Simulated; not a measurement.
# Simulated STM of Cu(111)-(2x2)-Pb, top site, part 2 of 3

Wanted: filled- and empty-state images of Cu(111)-(2x2)-Pb, top site.

Plane-wave DFT, PBE, built-in PAW (the session's first sound run).

So far, work function, upper face (eV): step 2 (relaxing the slab) 3.78.

### Step 3. Images and spectra

This step: plane-wave DFT, PBE, built-in PAW; Tersoff-Hamann images.

In the Tersoff-Hamann model the current follows the density of the states between the Fermi level and the bias, at the tip's place. That density is a faint tail, so the mesh is dense, empty bands are added and converged tightly, and narrow windows give the spectrum.

The input, input.yaml:

```yaml
crystal:
  lattice:
    - [5.1053109602, 0.0, 0.0]
    - [2.5526554801, 4.4213289857, 0.0]
    - [0.0, 0.0, 26.0877582649]
  atoms:
    - { symbol: Cu, position: [0.0, 0.0, 0.3258233196] }
    - { symbol: Cu, position: [0.0, 0.5, 0.3258233196] }
    - { symbol: Cu, position: [0.5, 0.0, 0.3258233196] }
    - { symbol: Cu, position: [0.5, 0.5, 0.3258233196] }
    - { symbol: Cu, position: [0.1666666667, 0.1666666667, 0.405716519] }
    - { symbol: Cu, position: [0.1666666667, 0.6666666667, 0.405716519] }
    - { symbol: Cu, position: [0.6666666667, 0.1666666667, 0.405716519] }
    - { symbol: Cu, position: [0.6666666667, 0.6666666667, 0.405716519] }
    - { symbol: Cu, position: [0.3333333333, 0.3333333333, 0.4883548155] }
    - { symbol: Cu, position: [0.3395528729, 0.8302235636, 0.4849014158] }
    - { symbol: Cu, position: [0.8302235636, 0.3395528729, 0.4849014158] }
    - { symbol: Cu, position: [0.8302235636, 0.8302235636, 0.4849014158] }
    - { symbol: Cu, position: [0.0, 0.0, 0.5578309861] }
    - { symbol: Cu, position: [-0.0012146969, 0.5006073484, 0.570992752] }
    - { symbol: Cu, position: [0.5006073484, -0.0012146969, 0.570992752] }
    - { symbol: Cu, position: [0.5006073484, 0.5006073484, 0.570992752] }
    - { symbol: Pb, position: [0.0, 0.0, 0.6542666357] }
kpoints:
  mp_grid: { grid: [12, 12, 1] }
hamiltonian:
  xc: pbe
scf:
  occupations: { method: fermi_dirac, width: 0.05 }
  convergence: { dr2_threshold: 1.0e-09 }
  n_extra_bands: 33
efield:
  axis: 3
  dipole_correction: true
  ramp_position: 0.97
  ramp_width: 0.06
output:
  band_densities:
    - { e_range: [-0.05, 0] }
    - { e_range: [-0.4, 0] }
    - { e_range: [-1.2, 0] }
    - { e_range: [0, 0.05] }
    - { e_range: [0, 0.4] }
    - { e_range: [0, 1.2] }
    - { e_range: [-2.0, -1.8] }
    - { e_range: [-1.8, -1.6] }
    - { e_range: [-1.6, -1.4] }
    - { e_range: [-1.4, -1.2] }
    - { e_range: [-1.2, -1.0] }
    - { e_range: [-1.0, -0.8] }
    - { e_range: [-0.8, -0.6] }
    - { e_range: [-0.6, -0.4] }
    - { e_range: [-0.4, -0.2] }
    - { e_range: [-0.2, 0.0] }
    - { e_range: [0.0, 0.2] }
    - { e_range: [0.2, 0.4] }
    - { e_range: [0.4, 0.6] }
    - { e_range: [0.6, 0.8] }
    - { e_range: [0.8, 1.0] }
    - { e_range: [1.0, 1.2] }
    - { e_range: [1.2, 1.4] }
    - { e_range: [1.4, 1.6] }
    - { e_range: [1.6, 1.8] }
    - { e_range: [1.8, 2.0] }
  band_residual_tolerance: 0.0001
  dos: { projected: true, e_range: [-5, 4] }
  write_potential: true
  write_density: true
  volumetric_format: npy
```

Launch:

```
$ dft run input.yaml --threads 4 --pin off --max-ram 12288MiB --backend cpu --events-out ev --progress --plain --runs-dir out
```

Numbers of over 12 decimals in the logs are rounded to 6 here.

Log:

```text
[...]
Crystal: 17 atoms, lattice volume = 588.860 Å³
Basis set: ecut = 420 eV, 11589 PW (Γ)
Bands: 192, of which v1, the nominal top of the filled ones, is band 159 counted from 1 (158 counted from 0)
Symmetry: 6 space group operations
[...]
k-points: 19 of 144 (time reversal used)
[...]
SCF iter   1: F=—  HF=-117905.555216 eV  |F-HF|=—  |Δ(HF+E_count)|=         —  Δρ=2.36e-3  dr2=3.06e-1  ethr=1.77e-3  p=0.120 e·Å  D=3.69e-2 V/Å  ΔV_dip=-0.96 eV  dr2_dipole=9.47e-2  V_vac-E_F(+/−)=3.87/4.83 eV  ⟨swp⟩=6.8  Hψ=14688  notcnv=0  defer=310
[...]
SCF iter  14: F=-117905.568728 eV  HF=-117905.568728 eV  |F-HF|=4.95e-10  |Δ(HF+E_count)|=   4.93e-9  Δρ=2.73e-7  dr2=7.22e-10  ethr=1.00e-12  p=0.130 e·Å  D=4.00e-2 V/Å  ΔV_dip=-1.04 eV  dr2_dipole=6.97e-11  V_vac-E_F(+/−)=3.79/4.83 eV  ⟨swp⟩=17.4  Hψ=18537  notcnv=0
SCF 1 converged in 14 iterations: F = -117905.568728 eV  dr2 = 7.22e-10
[...]
WARN: The output density's exchange-correlation potential varies sharply where the density is thin. Do not read a vacuum level from v_tot or v_xc, or from such a field of the output density. On a cell that repeats whose density bears no net charge and no dipole along the vacuum's axis use v_es (v_loc + v_h of the components); under efield.dipole_correction with no amplitude use v_es + v_field, which holds any externa [...]
SCF converged after 14 iterations
Free energy (F): -117905.568728 eV
[...]
Internal energy: -117905.517400 eV  (E = F + TS)
E sigma→0 (E₀):  -117905.543064 eV
Entropy (-TS):   -0.051327 eV (-3.019 meV/atom)
Fermi energy:    3.266438 eV
Dipole field:    D = 0.040017 V/Å  (p = 0.130224 e·Å, saw-weighted, corrected)
Work function:   Φ+ = 3.7908 eV   Φ− = 4.8348 eV
[...]
--- Band table (eV; the first three rows and the last of 19) ---
  k-point 0: bands = [... 155 lower, 2.8726, 2.8726, 3.1093, 3.7151, 3.7151, 4.0719, 4.4027, 4.4027, ... 29 higher]
  k-point 1: bands = [... 155 lower, 2.9208, 2.9503, 3.1160, 3.3286, 3.6520, 3.8386, 4.1068, 4.3707, ... 29 higher]
  k-point 2: bands = [... 155 lower, 2.5590, 3.0072, 3.0799, 3.3960, 3.4455, 3.5499, 3.8058, 4.4026, ... 29 higher]
  k-point 18: bands = [... 155 lower, 1.7320, 2.3145, 2.3610, 2.4180, 3.6320, 3.6479, 4.0314, 5.3398, ... 29 higher]
--- Band densities, each state counted as filled ---
  window                                       electrons  max residual (eV)  cut levels
  e_range: [-0.05, 0]                           0.583333             1.6e-6           0
  e_range: [-0.4, 0]                            3.583333             2.0e-6           0
  e_range: [-1.2, 0]                            8.638889             2.0e-6           0
  e_range: [0, 0.05]                            0.083333             1.7e-6           0
  e_range: [0, 0.4]                             1.555556             5.4e-6           0
  e_range: [0, 1.2]                             6.902778             1.8e-5           0
  e_range: [-2, -1.8]                          13.416667             1.7e-6           0
  e_range: [-1.8, -1.6]                        14.611111             1.4e-6           0
  e_range: [-1.6, -1.4]                        13.416667             1.2e-6           0
  e_range: [-1.4, -1.2]                         2.611111             9.7e-7           0
  e_range: [-1.2, -1]                           1.208333             1.1e-6           0
  e_range: [-1, -0.8]                           1.583333             1.9e-6           0
  e_range: [-0.8, -0.6]                         1.333333             1.8e-6           0
  e_range: [-0.6, -0.4]                         0.930556             1.9e-6           0
  e_range: [-0.4, -0.2]                         1.611111             2.0e-6           0
  e_range: [-0.2, 0]                            1.972222             1.7e-6           0
  e_range: [0, 0.2]                             0.666667             2.2e-6           0
  e_range: [0.2, 0.4]                           0.888889             5.4e-6           0
  e_range: [0.4, 0.6]                           1.986111             1.8e-5           0
  e_range: [0.6, 0.8]                           1.111111             1.3e-5           0
  e_range: [0.8, 1]                             0.763889             4.6e-6           0
  e_range: [1, 1.2]                             1.486111             8.3e-6           0
  e_range: [1.2, 1.4]                           1.013889             4.5e-6           0
  e_range: [1.4, 1.6]                           1.125000             4.6e-6           0
  e_range: [1.6, 1.8]                           0.930556             4.3e-6           0
  e_range: [1.8, 2]                             1.083333             4.0e-6           0
```

Wall time 60 s (4 threads of Intel Xeon 6975P-C (Granite Rapids), shared host); peak memory 3.7 GiB; 3.9 min of CPU time.

In the SCF lines HF is the Harris–Foulkes energy and dr2 the Hartree energy of the density residual, in eV; the loop may stop once dr2 is under the threshold and the program's other checks hold. Hψ counts applications of the Hamiltonian.

Numbers from this step:

```
energy at zero smearing        : -117905.5431 eV
work function, upper face      : 3.791 eV
work function, lower face      : 4.835 eV
dipole along the normal        : 0.1302 e·Å
decay constant at -0.05 V      : 1.050 Å⁻¹
decay constant at -0.4 V       : 1.079 Å⁻¹
decay constant at -1.2 V       : 1.103 Å⁻¹
decay constant at +0.05 V      : 0.9405 Å⁻¹
decay constant at +0.4 V       : 0.9983 Å⁻¹
decay constant at +1.2 V       : 0.9782 Å⁻¹
step between the vacuum levels : -1.044 eV
```

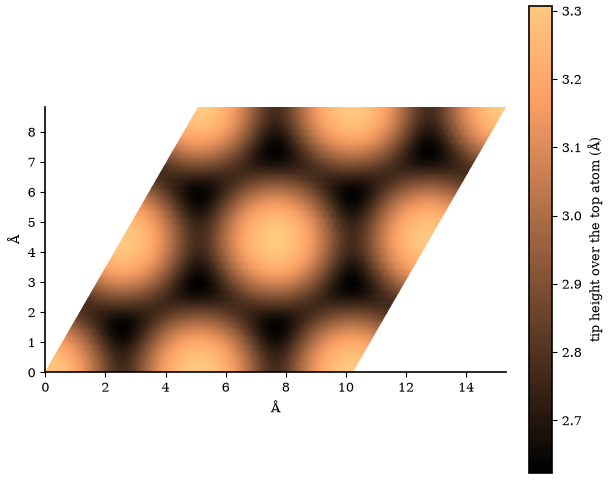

Tip height over the top atom over a1 and a2. Constant current at the density 5.137e-04 e/Å^3, sample bias +1.2 V. The cell is repeated, with its origin at the lower left corner.

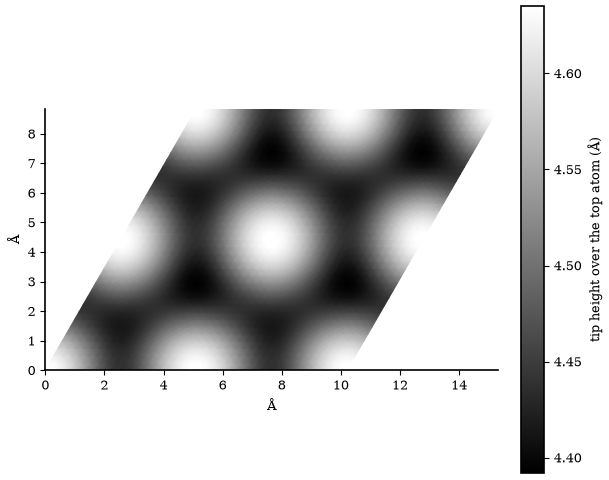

Tip height over the top atom over a1 and a2. Constant current at the density 1.974e-06 e/Å^3, sample bias -0.05 V. The cell is repeated, with its origin at the lower left corner.

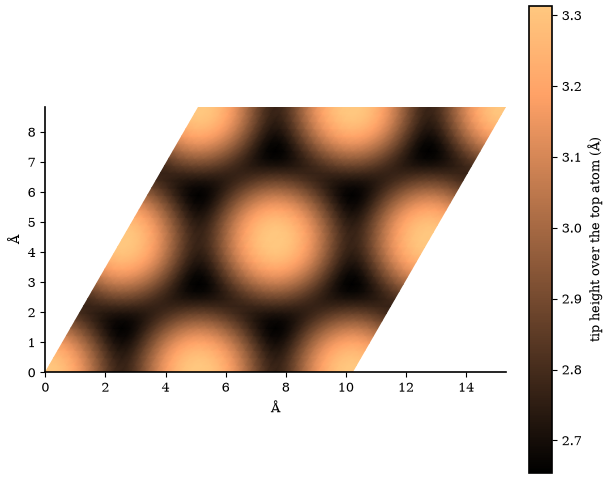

Tip height over the top atom over a1 and a2. Constant current at the density 1.571e-04 e/Å^3, sample bias -0.4 V. The cell is repeated, with its origin at the lower left corner.

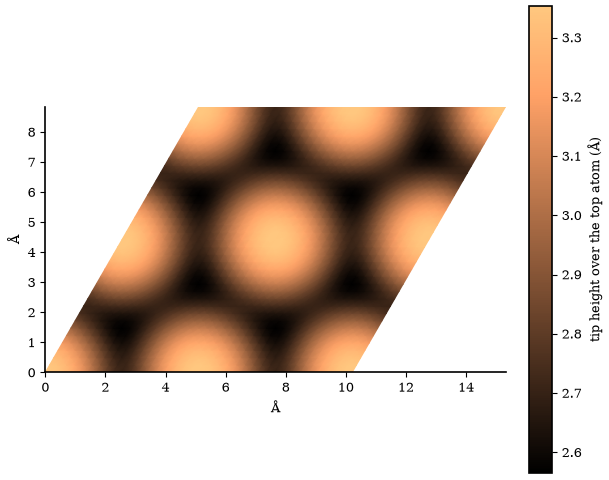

Tip height over the top atom over a1 and a2. Constant current at the density 3.193e-04 e/Å^3, sample bias -1.2 V. The cell is repeated, with its origin at the lower left corner.

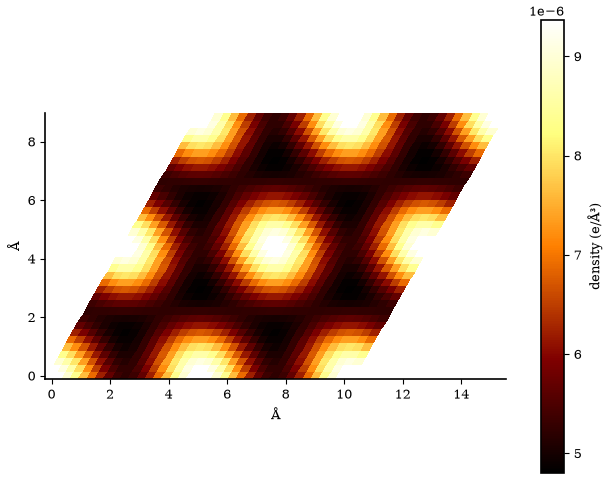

Density over a1 and a2. Constant height 4.5 Å over the top atom, sample bias -0.4 V. The cell is repeated, with its origin at the lower left corner.

The local density of states 4 A over the top atom by energy, zero at the Fermi level; values in e/(Å³ eV):

| energy (eV) | mean over the cell | over Pb (atom 17) |
| --- | --- | --- |
| -1.90 | 6.6e-6 | 1.5e-5 |
| -1.70 | 5.2e-6 | 1.2e-5 |
| -1.50 | 3.3e-6 | 9.7e-6 |
| -1.30 | 5.6e-6 | 1.1e-5 |
| -1.10 | 1.2e-5 | 2.7e-5 |
| -0.90 | 2.4e-5 | 4.7e-5 |
| -0.70 | 2.1e-5 | 4.1e-5 |
| -0.50 | 3.0e-5 | 6.1e-5 |
| -0.30 | 3.3e-5 | 6.8e-5 |
| -0.10 | 6.0e-5 | 8.8e-5 |
| -0.03 | 1.1e-4 | 1.7e-4 |
| 0.03 | 4.4e-5 | 7.5e-5 |
| 0.10 | 3.8e-5 | 5.5e-5 |
| 0.30 | 2.9e-5 | 5.6e-5 |
| 0.50 | 1.1e-4 | 2.0e-4 |
| 0.70 | 3.4e-5 | 4.8e-5 |
| 0.90 | 8.5e-5 | 1.1e-4 |
| 1.10 | 7.4e-5 | 1.2e-4 |
| 1.30 | 1.5e-4 | 2.0e-4 |
| 1.50 | 1.1e-4 | 1.3e-4 |
| 1.70 | 1.9e-4 | 2.4e-4 |
| 1.90 | 3.8e-4 | 4.0e-4 |

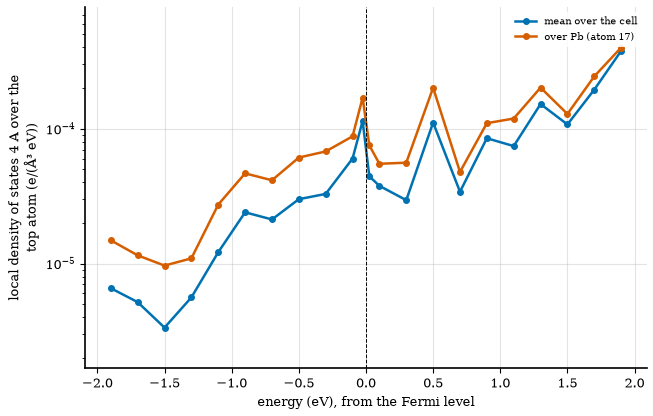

Local density of states 4 A over the top atom against energy.

States from 0 to 1.2 eV. The planar mean of the window's density by height over the top atom:

| height over the top atom (Å) | planar mean of the window's density (e/Å³) |
| --- | --- |
| 1.50 | 0.00777 |
| 1.75 | 0.00513 |
| 2.00 | 0.00330 |
| 2.25 | 0.00209 |
| 2.50 | 0.00132 |
| 2.75 | 8.2e-4 |
| 3.00 | 5.1e-4 |
| 3.25 | 3.2e-4 |
| 3.50 | 2.0e-4 |
| 3.75 | 1.2e-4 |
| 4.00 | 7.4e-5 |
| 4.25 | 4.5e-5 |
| 4.50 | 2.8e-5 |
| 4.75 | 1.7e-5 |
| 5.00 | 1.0e-5 |
| 5.25 | 6.3e-6 |
| 5.50 | 3.8e-6 |
| 5.75 | 2.3e-6 |
| 6.00 | 1.4e-6 |
| 6.25 | 8.5e-7 |
| 6.50 | 5.2e-7 |
| 6.75 | 3.2e-7 |
| 7.00 | 1.9e-7 |
| 7.25 | 1.2e-7 |

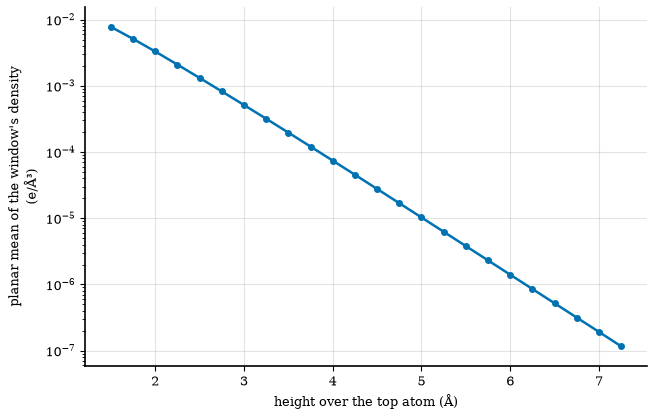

Planar mean of the window's density against height over the top atom.

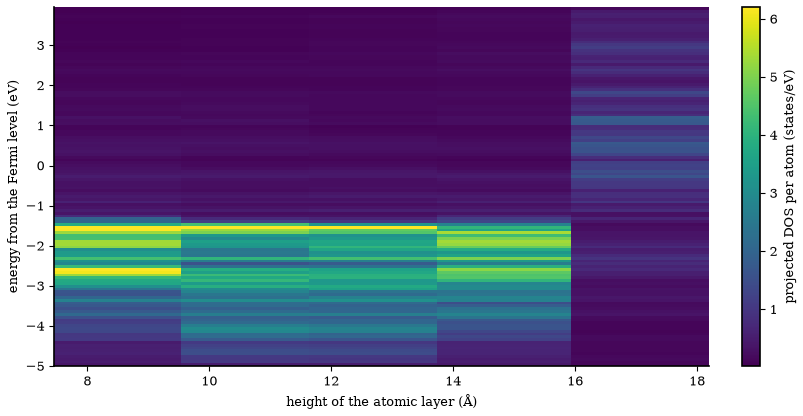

Projected DOS per atom over height of the atomic layer and energy from the Fermi level. Layers: Cu4 Cu4 Cu4 Cu4 Pb from below.

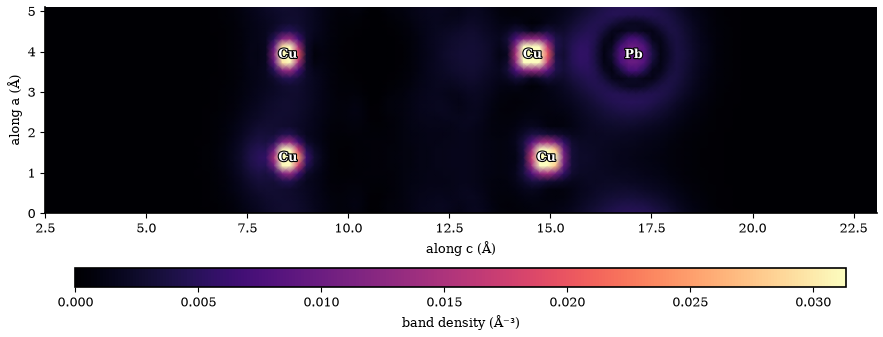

Band density in the ca plane at fractional y = 0.000, with atoms of Cu and Pb within 0.2 Å of it. The map starts off the cell's origin, so that atoms lie inside it. The far vacuum is left out of the map.

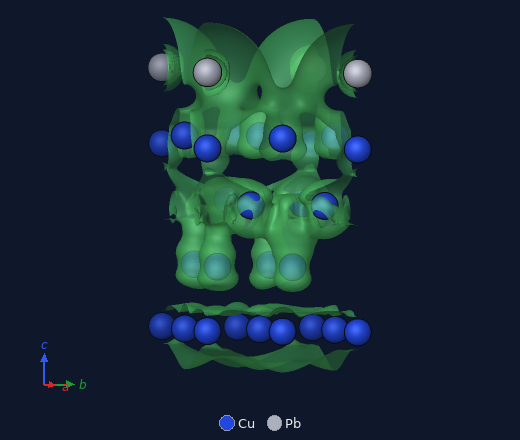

Surface of band density = 0.0017 Å⁻³, which holds about 70 % of the integral of its size.

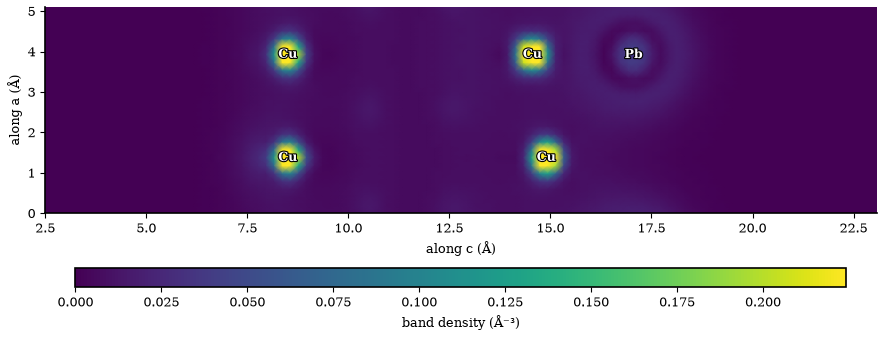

Band density in the ca plane at fractional y = 0.000, with atoms of Cu and Pb within 0.2 Å of it. The map starts off the cell's origin, so that atoms lie inside it. The far vacuum is left out of the map.

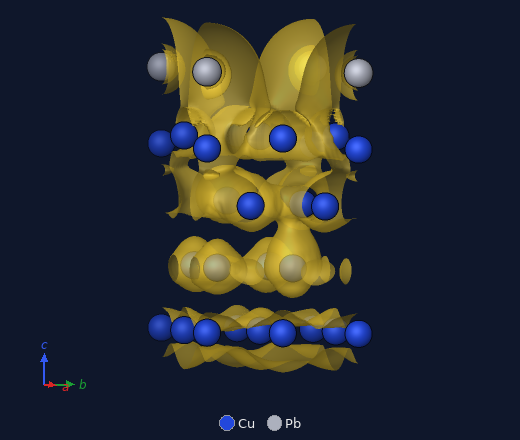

Surface of band density = 0.0089 Å⁻³, which holds about 70 % of the integral of its size.

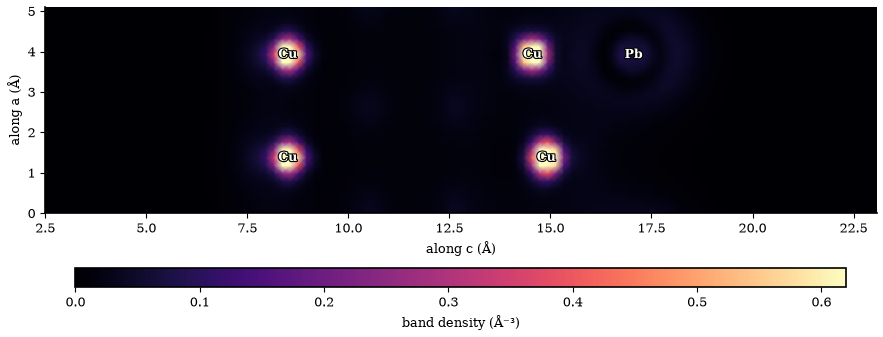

Band density in the ca plane at fractional y = 0.000, with atoms of Cu and Pb within 0.2 Å of it. The map starts off the cell's origin, so that atoms lie inside it. The far vacuum is left out of the map.

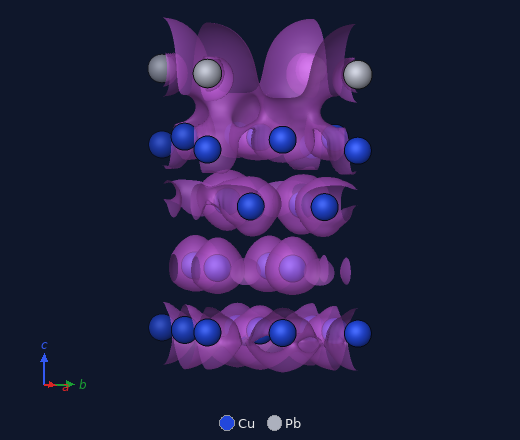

Surface of band density = 0.02 Å⁻³, which holds about 70 % of the integral of its size.

By hand: a state at energy E under a flat barrier decays with κ = 0.512 √(barrier in eV) Å⁻¹. For the window at +0.05 V the mean barrier is 3.79 − (+0.03) = 3.77 eV, so κ = 0.99 Å⁻¹ for states at the zone centre; the fit gives 0.94 Å⁻¹. It is smaller, as where the barrier has not reached its full height so near the surface.

Over the biases and setpoints the corrugation runs from 0.25 to 1.1 Å.

[end of part 2 of 3]

[Logs are printed without paths, hosts, clocks, repeated set-up lines and the standing remarks that a program may print on its own settings, such as how far it seeks lower states.]

[Hosts, paths, dates, database ids (printed as entryN), source tags and the programs' standing remarks are cut or masked in the printed files.]
